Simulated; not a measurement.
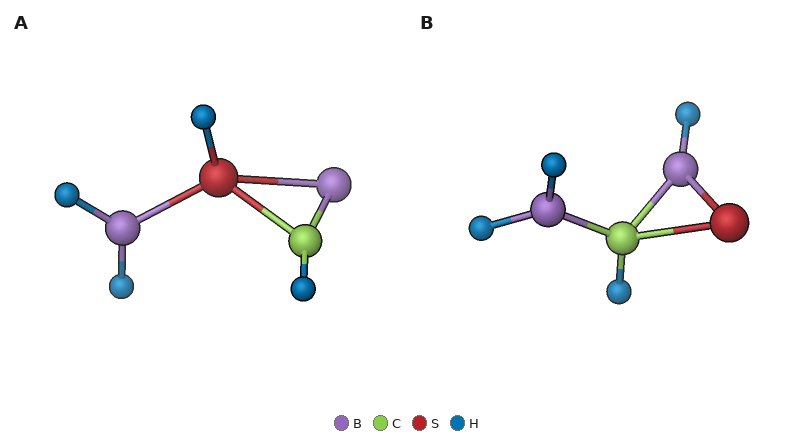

2 stationary structures of one formula. Geometries: PBE-D4/def2-SVP. Electronic energies: PBE-D4/def2-SVP, without zero-point energy. No frequency run is at hand to confirm each as a minimum. Each is one conformer, not always the lowest.

**Which is lowest in energy, and by how much?**

B is lowest (C1); A lies 432.8 kJ/mol above it (C1).

Time and hardware: of two timed runs behind this (inputs of 8 atoms), the shorter took 15 s of wall time and the longer 18 s, on 2 threads of Arm Neoverse V1. The hosts were shared, so the times are rough. The program was a development build.
